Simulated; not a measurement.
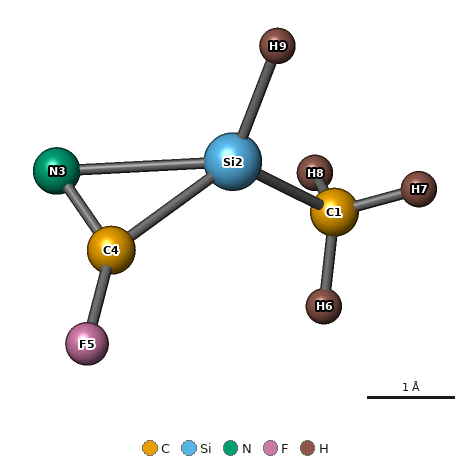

The structure as given in the input (ball-and-stick view, seen at a tilt; atoms are numbered from 1 in the order of the input). Bond lengths as drawn: C–F 1.38 Å, C–H 1.07 to 1.10 Å, C–N 1.29 Å, C–Si 1.85 to 1.87 Å, H–Si 1.54 Å and N–Si 2.03 Å.

**C$_{2}$H$_{4}$FNSi: molecular dynamics (part 1 of 3)**

- system: C$_{2}$H$_{4}$FNSi
- method: UKS r2SCAN/6-31G

It belongs to a series of runs on one base structure; here: dynamics from the last frame of an earlier run. Figures and captions count atoms from 1; the log counts them from 0 in places.

**What the program printed**
```
Engine: dft, aarch64-unknown-linux-gnu
Functional definition: r2SCAN
  parameter k0 = 0.174
  parameter k1 = 0.065
  parameter a1 = 4.9479
  exchange = r2scan_x(k0 = k0, k1 = k1, a1 = a1)
  correlation = r2scan_c
792 factors; integrals over basis functions are off by at most 1.8e-4 eV
mean field evaluation 1: about -14205.1362 eV, gradient 4.5e1 eV
mean field evaluation 2: about -14155.9443 eV, gradient 9.3e1 eV
mean field evaluation 4: about -14214.2732 eV, gradient 6.4e0 eV
mean field evaluation 8: about -14214.4787 eV, gradient 1.8e-1 eV
mean field evaluation 16: about -14214.4735 eV, gradient 2.0e-5 eV
mean field -14214.47346728 eV, -522.3722650062 hartree, gradient 2.0e-5 eV, S^2 0.000000; 0 other end points of the search recorded, 0 dependent functions left out
the calculation of the forces begins
reference -14214.47347618 eV, -522.3722653335 hartree; 23, 23 occupied and 34, 34 virtual orbitals, 792 factors
md step     0: t =     0.00 fs  T =  1500.0 K  F+E_penalty+E_count = -14214.47346728 eV  E_kin = 1.357230 eV  conserved = -14213.11623729 eV  (31 SCF iters)
these checks for a lower state are left out or cut short: starts, cluster_reference, orbital_swaps, neighbouring_geometries, increment
792 factors; integrals over basis functions are off by at most 1.8e-4 eV
mean field -14214.32837356 eV, -522.3669329104 hartree, gradient 6.6e-5 eV, S^2 0.000000; 0 other end points of the search recorded, 0 dependent functions left out
the calculation of the forces begins
reference -14214.32838247 eV, -522.3669332379 hartree; 23, 23 occupied and 34, 34 virtual orbitals, 792 factors
md step     1: t =     1.00 fs  T =  1353.9 K  F+E_penalty+E_count = -14214.32837356 eV  E_kin = 1.225053 eV  conserved = -14213.10332054 eV  (32 SCF iters)
[... from here on the SCF iterations and repeated set-up lines of each step are left out, up to the last step ...]
md step     2: t =     2.00 fs  T =  1149.0 K  F+E_penalty+E_count = -14214.12470495 eV  E_kin = 1.039596 eV  conserved = -14213.08511197 eV  (32 SCF iters)
md step     3: t =     3.00 fs  T =  1114.1 K  F+E_penalty+E_count = -14214.10497269 eV  E_kin = 1.008053 eV  conserved = -14213.09693044 eV  (30 SCF iters)
md step     4: t =     4.00 fs  T =  1126.0 K  F+E_penalty+E_count = -14214.12583902 eV  E_kin = 1.018836 eV  conserved = -14213.10702738 eV  (30 SCF iters)
md step     5: t =     5.00 fs  T =  1019.9 K  F+E_penalty+E_count = -14214.02419973 eV  E_kin = 0.922818 eV  conserved = -14213.10142433 eV  (32 SCF iters)
md step     6: t =     6.00 fs  T =   843.3 K  F+E_penalty+E_count = -14213.85583905 eV  E_kin = 0.763028 eV  conserved = -14213.09287481 eV  (30 SCF iters)
md step     7: t =     7.00 fs  T =   723.2 K  F+E_penalty+E_count = -14213.74283094 eV  E_kin = 0.654358 eV  conserved = -14213.08856203 eV  (31 SCF iters)
md step     8: t =     8.00 fs  T =   733.1 K  F+E_penalty+E_count = -14213.75272531 eV  E_kin = 0.663337 eV  conserved = -14213.08950788 eV  (31 SCF iters)
md step     9: t =     9.00 fs  T =   858.5 K  F+E_penalty+E_count = -14213.87155489 eV  E_kin = 0.776763 eV  conserved = -14213.09495442 eV  (30 SCF iters)
md step    10: t =    10.00 fs  T =  1007.6 K  F+E_penalty+E_count = -14214.01449642 eV  E_kin = 0.911719 eV  conserved = -14213.10299665 eV  (32 SCF iters)
md step    11: t =    11.00 fs  T =  1057.4 K  F+E_penalty+E_count = -14214.06387833 eV  E_kin = 0.956725 eV  conserved = -14213.10744260 eV  (30 SCF iters)
md step    12: t =    12.00 fs  T =   968.3 K  F+E_penalty+E_count = -14213.97360594 eV  E_kin = 0.876115 eV  conserved = -14213.09785489 eV  (32 SCF iters)
md step    13: t =    13.00 fs  T =   898.0 K  F+E_penalty+E_count = -14213.89737004 eV  E_kin = 0.812551 eV  conserved = -14213.08525882 eV  (30 SCF iters)
md step    14: t =    14.00 fs  T =   996.4 K  F+E_penalty+E_count = -14213.99876106 eV  E_kin = 0.901525 eV  conserved = -14213.09776025 eV  (31 SCF iters)
md step    15: t =    15.00 fs  T =  1112.9 K  F+E_penalty+E_count = -14214.11554403 eV  E_kin = 1.006962 eV  conserved = -14213.10920783 eV  (31 SCF iters)
md step    16: t =    16.00 fs  T =  1072.7 K  F+E_penalty+E_count = -14214.07274892 eV  E_kin = 0.970634 eV  conserved = -14213.10285123 eV  (31 SCF iters)
md step    17: t =    17.00 fs  T =   935.8 K  F+E_penalty+E_count = -14213.93900553 eV  E_kin = 0.846737 eV  conserved = -14213.09311172 eV  (31 SCF iters)
md step    18: t =    18.00 fs  T =   849.4 K  F+E_penalty+E_count = -14213.85593131 eV  E_kin = 0.768535 eV  conserved = -14213.08834254 eV  (31 SCF iters)
md step    19: t =    19.00 fs  T =   896.3 K  F+E_penalty+E_count = -14213.89928615 eV  E_kin = 0.810988 eV  conserved = -14213.08935160 eV  (31 SCF iters)
md step    20: t =    20.00 fs  T =  1061.0 K  F+E_penalty+E_count = -14214.05409025 eV  E_kin = 0.960012 eV  conserved = -14213.09525947 eV  (32 SCF iters)
md step    21: t =    21.00 fs  T =  1243.8 K  F+E_penalty+E_count = -14214.22814000 eV  E_kin = 1.125377 eV  conserved = -14213.10410246 eV  (29 SCF iters)
md step    22: t =    22.00 fs  T =  1308.7 K  F+E_penalty+E_count = -14214.29178526 eV  E_kin = 1.184102 eV  conserved = -14213.10920274 eV  (31 SCF iters)
md step    23: t =    23.00 fs  T =  1201.7 K  F+E_penalty+E_count = -14214.18600399 eV  E_kin = 1.087344 eV  conserved = -14213.10035900 eV  (31 SCF iters)
md step    24: t =    24.00 fs  T =  1057.3 K  F+E_penalty+E_count = -14214.04378693 eV  E_kin = 0.956682 eV  conserved = -14213.08897093 eV  (29 SCF iters)
md step    25: t =    25.00 fs  T =  1007.3 K  F+E_penalty+E_count = -14214.00806806 eV  E_kin = 0.911438 eV  conserved = -14213.09865458 eV  (32 SCF iters)
md step    26: t =    26.00 fs  T =   951.3 K  F+E_penalty+E_count = -14213.96266566 eV  E_kin = 0.860745 eV  conserved = -14213.10410157 eV  (32 SCF iters)
md step    27: t =    27.00 fs  T =   806.5 K  F+E_penalty+E_count = -14213.82364598 eV  E_kin = 0.729744 eV  conserved = -14213.09623006 eV  (31 SCF iters)
md step    28: t =    28.00 fs  T =   663.4 K  F+E_penalty+E_count = -14213.68766759 eV  E_kin = 0.600237 eV  conserved = -14213.08988824 eV  (31 SCF iters)
md step    29: t =    29.00 fs  T =   621.5 K  F+E_penalty+E_count = -14213.64907976 eV  E_kin = 0.562352 eV  conserved = -14213.08930587 eV  (32 SCF iters)
md step    30: t =    30.00 fs  T =   698.1 K  F+E_penalty+E_count = -14213.72094288 eV  E_kin = 0.631612 eV  conserved = -14213.09204088 eV  (30 SCF iters)
md step    31: t =    31.00 fs  T =   846.6 K  F+E_penalty+E_count = -14213.86018838 eV  E_kin = 0.766052 eV  conserved = -14213.09700923 eV  (32 SCF iters)
md step    32: t =    32.00 fs  T =   981.2 K  F+E_penalty+E_count = -14213.98793449 eV  E_kin = 0.887766 eV  conserved = -14213.10324216 eV  (31 SCF iters)
md step    33: t =    33.00 fs  T =  1009.6 K  F+E_penalty+E_count = -14214.01529439 eV  E_kin = 0.913509 eV  conserved = -14213.10508436 eV  (29 SCF iters)
md step    34: t =    34.00 fs  T =   931.2 K  F+E_penalty+E_count = -14213.93409175 eV  E_kin = 0.842601 eV  conserved = -14213.09501631 eV  (31 SCF iters)
md step    35: t =    35.00 fs  T =   899.7 K  F+E_penalty+E_count = -14213.89789169 eV  E_kin = 0.814093 eV  conserved = -14213.08754427 eV  (31 SCF iters)
md step    36: t =    36.00 fs  T =  1001.2 K  F+E_penalty+E_count = -14214.00179758 eV  E_kin = 0.905864 eV  conserved = -14213.09991588 eV  (31 SCF iters)
md step    37: t =    37.00 fs  T =  1087.0 K  F+E_penalty+E_count = -14214.08472381 eV  E_kin = 0.983515 eV  conserved = -14213.10545827 eV  (30 SCF iters)
md step    38: t =    38.00 fs  T =  1055.7 K  F+E_penalty+E_count = -14214.05008436 eV  E_kin = 0.955238 eV  conserved = -14213.09937638 eV  (29 SCF iters)
md step    39: t =    39.00 fs  T =   972.6 K  F+E_penalty+E_count = -14213.96903018 eV  E_kin = 0.879987 eV  conserved = -14213.09384428 eV  (31 SCF iters)
md step    40: t =    40.00 fs  T =   926.3 K  F+E_penalty+E_count = -14213.92453241 eV  E_kin = 0.838133 eV  conserved = -14213.09146150 eV  (31 SCF iters)
md step    41: t =    41.00 fs  T =   959.6 K  F+E_penalty+E_count = -14213.95469240 eV  E_kin = 0.868277 eV  conserved = -14213.09174334 eV  (32 SCF iters)
md step    42: t =    42.00 fs  T =  1064.0 K  F+E_penalty+E_count = -14214.05269211 eV  E_kin = 0.962761 eV  conserved = -14213.09555277 eV  (32 SCF iters)
md step    43: t =    43.00 fs  T =  1174.3 K  F+E_penalty+E_count = -14214.15874165 eV  E_kin = 1.062542 eV  conserved = -14213.10215247 eV  (32 SCF iters)
md step    44: t =    44.00 fs  T =  1196.2 K  F+E_penalty+E_count = -14214.18082474 eV  E_kin = 1.082314 eV  conserved = -14213.10481913 eV  (32 SCF iters)
md step    45: t =    45.00 fs  T =  1115.8 K  F+E_penalty+E_count = -14214.09820468 eV  E_kin = 1.009629 eV  conserved = -14213.09523640 eV  (33 SCF iters)
md step    46: t =    46.00 fs  T =  1060.7 K  F+E_penalty+E_count = -14214.04430131 eV  E_kin = 0.959735 eV  conserved = -14213.09156490 eV  (31 SCF iters)
md step    47: t =    47.00 fs  T =  1066.8 K  F+E_penalty+E_count = -14214.06134230 eV  E_kin = 0.965229 eV  conserved = -14213.10344797 eV  (32 SCF iters)
md step    48: t =    48.00 fs  T =  1004.8 K  F+E_penalty+E_count = -14214.00378990 eV  E_kin = 0.909146 eV  conserved = -14213.10231152 eV  (33 SCF iters)
md step    49: t =    49.00 fs  T =   865.9 K  F+E_penalty+E_count = -14213.87044697 eV  E_kin = 0.783452 eV  conserved = -14213.09496997 eV  (33 SCF iters)
md step    50: t =    50.00 fs  T =   746.2 K  F+E_penalty+E_count = -14213.75917536 eV  E_kin = 0.675162 eV  conserved = -14213.09226088 eV  (32 SCF iters)
md step    51: t =    51.00 fs  T =   699.3 K  F+E_penalty+E_count = -14213.71609925 eV  E_kin = 0.632754 eV  conserved = -14213.09184350 eV  (32 SCF iters)
md step    52: t =    52.00 fs  T =   734.2 K  F+E_penalty+E_count = -14213.74848839 eV  E_kin = 0.664318 eV  conserved = -14213.09292607 eV  (32 SCF iters)
md step    53: t =    53.00 fs  T =   829.2 K  F+E_penalty+E_count = -14213.83767203 eV  E_kin = 0.750235 eV  conserved = -14213.09648077 eV  (32 SCF iters)
md step    54: t =    54.00 fs  T =   924.4 K  F+E_penalty+E_count = -14213.92899126 eV  E_kin = 0.836425 eV  conserved = -14213.10194217 eV  (31 SCF iters)
md step    55: t =    55.00 fs  T =   941.9 K  F+E_penalty+E_count = -14213.94698132 eV  E_kin = 0.852257 eV  conserved = -14213.10446026 eV  (30 SCF iters)
md step    56: t =    56.00 fs  T =   876.1 K  F+E_penalty+E_count = -14213.87814786 eV  E_kin = 0.792673 eV  conserved = -14213.09556877 eV  (31 SCF iters)
md step    57: t =    57.00 fs  T =   859.5 K  F+E_penalty+E_count = -14213.85846391 eV  E_kin = 0.777680 eV  conserved = -14213.09122724 eV  (32 SCF iters)
md step    58: t =    58.00 fs  T =   947.9 K  F+E_penalty+E_count = -14213.94792648 eV  E_kin = 0.857708 eV  conserved = -14213.10103415 eV  (31 SCF iters)
md step    59: t =    59.00 fs  T =  1027.6 K  F+E_penalty+E_count = -14214.02053288 eV  E_kin = 0.929811 eV  conserved = -14213.10195077 eV  (32 SCF iters)
md step    60: t =    60.00 fs  T =  1048.2 K  F+E_penalty+E_count = -14214.03631850 eV  E_kin = 0.948391 eV  conserved = -14213.09959876 eV  (32 SCF iters)
md step    61: t =    61.00 fs  T =  1031.2 K  F+E_penalty+E_count = -14214.01835023 eV  E_kin = 0.933043 eV  conserved = -14213.09742779 eV  (32 SCF iters)
md step    62: t =    62.00 fs  T =  1011.5 K  F+E_penalty+E_count = -14213.99675438 eV  E_kin = 0.915194 eV  conserved = -14213.09412870 eV  (33 SCF iters)
md step    63: t =    63.00 fs  T =  1035.5 K  F+E_penalty+E_count = -14214.01652763 eV  E_kin = 0.936971 eV  conserved = -14213.09258051 eV  (32 SCF iters)
md step    64: t =    64.00 fs  T =  1123.1 K  F+E_penalty+E_count = -14214.09789954 eV  E_kin = 1.016222 eV  conserved = -14213.09518951 eV  (30 SCF iters)
md step    65: t =    65.00 fs  T =  1229.6 K  F+E_penalty+E_count = -14214.20002054 eV  E_kin = 1.112550 eV  conserved = -14213.10152031 eV  (31 SCF iters)
md step    66: t =    66.00 fs  T =  1266.4 K  F+E_penalty+E_count = -14214.23515995 eV  E_kin = 1.145884 eV  conserved = -14213.10390121 eV  (30 SCF iters)
md step    67: t =    67.00 fs  T =  1219.8 K  F+E_penalty+E_count = -14214.18344702 eV  E_kin = 1.103688 eV  conserved = -14213.09496183 eV  (31 SCF iters)
md step    68: t =    68.00 fs  T =  1188.9 K  F+E_penalty+E_count = -14214.15626113 eV  E_kin = 1.075728 eV  conserved = -14213.09630076 eV  (30 SCF iters)
md step    69: t =    69.00 fs  T =  1164.3 K  F+E_penalty+E_count = -14214.14076855 eV  E_kin = 1.053457 eV  conserved = -14213.10363649 eV  (30 SCF iters)
md step    70: t =    70.00 fs  T =  1067.0 K  F+E_penalty+E_count = -14214.04781886 eV  E_kin = 0.965433 eV  conserved = -14213.09924460 eV  (30 SCF iters)
md step    71: t =    71.00 fs  T =   932.3 K  F+E_penalty+E_count = -14213.92219903 eV  E_kin = 0.843604 eV  conserved = -14213.09593769 eV  (31 SCF iters)
md step    72: t =    72.00 fs  T =   817.5 K  F+E_penalty+E_count = -14213.81522793 eV  E_kin = 0.739711 eV  conserved = -14213.09329096 eV  (32 SCF iters)
md step    73: t =    73.00 fs  T =   766.3 K  F+E_penalty+E_count = -14213.76609607 eV  E_kin = 0.693375 eV  conserved = -14213.09089264 eV  (30 SCF iters)
md step    74: t =    74.00 fs  T =   809.4 K  F+E_penalty+E_count = -14213.80614907 eV  E_kin = 0.732407 eV  conserved = -14213.09231722 eV  (30 SCF iters)
md step    75: t =    75.00 fs  T =   921.3 K  F+E_penalty+E_count = -14213.91231428 eV  E_kin = 0.833640 eV  conserved = -14213.09770058 eV  (29 SCF iters)
md step    76: t =    76.00 fs  T =  1019.1 K  F+E_penalty+E_count = -14214.00557169 eV  E_kin = 0.922109 eV  conserved = -14213.10300258 eV  (30 SCF iters)
md step    77: t =    77.00 fs  T =  1035.6 K  F+E_penalty+E_count = -14214.01780060 eV  E_kin = 0.937072 eV  conserved = -14213.10082016 eV  (31 SCF iters)
md step    78: t =    78.00 fs  T =  1007.2 K  F+E_penalty+E_count = -14213.98685299 eV  E_kin = 0.911345 eV  conserved = -14213.09615545 eV  (31 SCF iters)
md step    79: t =    79.00 fs  T =   986.4 K  F+E_penalty+E_count = -14213.97225815 eV  E_kin = 0.892480 eV  conserved = -14213.10097369 eV  (30 SCF iters)
md step    80: t =    80.00 fs  T =   930.2 K  F+E_penalty+E_count = -14213.91977984 eV  E_kin = 0.841639 eV  conserved = -14213.09987154 eV  (30 SCF iters)
md step    81: t =    81.00 fs  T =   837.0 K  F+E_penalty+E_count = -14213.83078159 eV  E_kin = 0.757353 eV  conserved = -14213.09565979 eV  (30 SCF iters)
md step    82: t =    82.00 fs  T =   754.2 K  F+E_penalty+E_count = -14213.75484175 eV  E_kin = 0.682405 eV  conserved = -14213.09512528 eV  (30 SCF iters)
md step    83: t =    83.00 fs  T =   701.7 K  F+E_penalty+E_count = -14213.70479146 eV  E_kin = 0.634880 eV  conserved = -14213.09302700 eV  (31 SCF iters)
md step    84: t =    84.00 fs  T =   708.8 K  F+E_penalty+E_count = -14213.70864249 eV  E_kin = 0.641350 eV  conserved = -14213.09082853 eV  (33 SCF iters)
md step    85: t =    85.00 fs  T =   804.6 K  F+E_penalty+E_count = -14213.79579100 eV  E_kin = 0.727977 eV  conserved = -14213.09181039 eV  (31 SCF iters)
md step    86: t =    86.00 fs  T =   971.5 K  F+E_penalty+E_count = -14213.95055510 eV  E_kin = 0.878999 eV  conserved = -14213.09610147 eV  (31 SCF iters)
md step    87: t =    87.00 fs  T =  1144.7 K  F+E_penalty+E_count = -14214.11024006 eV  E_kin = 1.035775 eV  conserved = -14213.09967300 eV  (32 SCF iters)
md step    88: t =    88.00 fs  T =  1273.9 K  F+E_penalty+E_count = -14214.22445509 eV  E_kin = 1.152685 eV  conserved = -14213.09774118 eV  (32 SCF iters)
md step    89: t =    89.00 fs  T =  1363.8 K  F+E_penalty+E_count = -14214.30661554 eV  E_kin = 1.234005 eV  conserved = -14213.09941865 eV  (31 SCF iters)
md step    90: t =    90.00 fs  T =  1382.1 K  F+E_penalty+E_count = -14214.32837283 eV  E_kin = 1.250594 eV  conserved = -14213.10546170 eV  (30 SCF iters)
md step    91: t =    91.00 fs  T =  1284.0 K  F+E_penalty+E_count = -14214.23259926 eV  E_kin = 1.161809 eV  conserved = -14213.09932570 eV  (31 SCF iters)
md step    92: t =    92.00 fs  T =  1144.7 K  F+E_penalty+E_count = -14214.10203534 eV  E_kin = 1.035754 eV  conserved = -14213.09559757 eV  (32 SCF iters)
md step    93: t =    93.00 fs  T =  1019.5 K  F+E_penalty+E_count = -14213.99056409 eV  E_kin = 0.922437 eV  conserved = -14213.09814516 eV  (34 SCF iters)
md step    94: t =    94.00 fs  T =   887.5 K  F+E_penalty+E_count = -14213.86817254 eV  E_kin = 0.802984 eV  conserved = -14213.09583151 eV  (32 SCF iters)
md step    95: t =    95.00 fs  T =   773.4 K  F+E_penalty+E_count = -14213.76055621 eV  E_kin = 0.699772 eV  conserved = -14213.09197867 eV  (32 SCF iters)
md step    96: t =    96.00 fs  T =   729.7 K  F+E_penalty+E_count = -14213.72036834 eV  E_kin = 0.660270 eV  conserved = -14213.09180017 eV  (32 SCF iters)
md step    97: t =    97.00 fs  T =   761.8 K  F+E_penalty+E_count = -14213.75214022 eV  E_kin = 0.689268 eV  conserved = -14213.09508590 eV  (33 SCF iters)
md step    98: t =    98.00 fs  T =   829.6 K  F+E_penalty+E_count = -14213.81476275 eV  E_kin = 0.750628 eV  conserved = -14213.09690166 eV  (32 SCF iters)
md step    99: t =    99.00 fs  T =   913.9 K  F+E_penalty+E_count = -14213.88947507 eV  E_kin = 0.826897 eV  conserved = -14213.09596114 eV  (32 SCF iters)
md step   100: t =   100.00 fs  T =  1009.7 K  F+E_penalty+E_count = -14213.98145716 eV  E_kin = 0.913601 eV  conserved = -14213.10192656 eV  (32 SCF iters)
md step   101: t =   101.00 fs  T =  1038.8 K  F+E_penalty+E_count = -14214.00980936 eV  E_kin = 0.939930 eV  conserved = -14213.10468903 eV  (31 SCF iters)
md step   102: t =   102.00 fs  T =   967.3 K  F+E_penalty+E_count = -14213.93616481 eV  E_kin = 0.875266 eV  conserved = -14213.09643984 eV  (33 SCF iters)
md step   103: t =   103.00 fs  T =   878.7 K  F+E_penalty+E_count = -14213.85423273 eV  E_kin = 0.795088 eV  conserved = -14213.09536522 eV  (32 SCF iters)
md step   104: t =   104.00 fs  T =   805.7 K  F+E_penalty+E_count = -14213.78794411 eV  E_kin = 0.728970 eV  conserved = -14213.09582313 eV  (33 SCF iters)
md step   105: t =   105.00 fs  T =   748.9 K  F+E_penalty+E_count = -14213.73277702 eV  E_kin = 0.677648 eV  conserved = -14213.09256526 eV  (40 SCF iters)
md step   106: t =   106.00 fs  T =   748.3 K  F+E_penalty+E_count = -14213.72965074 eV  E_kin = 0.677084 eV  conserved = -14213.09057737 eV  (33 SCF iters)
md step   107: t =   107.00 fs  T =   829.7 K  F+E_penalty+E_count = -14213.80476266 eV  E_kin = 0.750754 eV  conserved = -14213.09263339 eV  (32 SCF iters)
md step   108: t =   108.00 fs  T =   959.4 K  F+E_penalty+E_count = -14213.92627106 eV  E_kin = 0.868106 eV  conserved = -14213.09749379 eV  (33 SCF iters)
md step   109: t =   109.00 fs  T =  1069.2 K  F+E_penalty+E_count = -14214.02648802 eV  E_kin = 0.967441 eV  conserved = -14213.09918339 eV  (33 SCF iters)
md step   110: t =   110.00 fs  T =  1137.4 K  F+E_penalty+E_count = -14214.08455364 eV  E_kin = 1.029148 eV  conserved = -14213.09642777 eV  (33 SCF iters)
these checks for a lower state are left out or cut short: starts, cluster_reference, orbital_swaps, neighbouring_geometries, increment
792 factors; integrals over basis functions are off by at most 1.8e-4 eV
mean field -14214.12918624 eV, -522.3596129114 hartree, gradient 6.8e-5 eV, S^2 0.000000; 0 other end points of the search recorded, 0 dependent functions left out
the calculation of the forces begins
reference -14214.12919488 eV, -522.3596132292 hartree; 23, 23 occupied and 34, 34 virtual orbitals, 792 factors
792 factors; integrals over basis functions are off by at most 1.8e-4 eV
mean field evaluation 672: about -14214.1178 eV, gradient 1.8e0 eV
mean field -14214.12918624 eV, -522.3596129114 hartree, gradient 6.8e-5 eV, S^2 0.000000; 2 other end points of the search recorded, 0 dependent functions left out
the calculation of the forces begins
reference -14214.12919488 eV, -522.3596132292 hartree; 23, 23 occupied and 34, 34 virtual orbitals, 792 factors
md step   111: t =   111.00 fs  T =  1183.7 K  F+E_penalty+E_count = -14214.12918624 eV  E_kin = 1.071077 eV  conserved = -14213.10006885 eV  (46 SCF iters)
```

Time and hardware: the r2SCAN/6-31G dynamics run behind this (9 atoms in its input) took 23 min (wall time) on one thread (processor not recorded). The command was `dft run input.yaml --threads 1 --pin off --max-ram 2048MiB --backend cpu --events-out ev --progress --plain --runs-dir out`. The program was a development build.
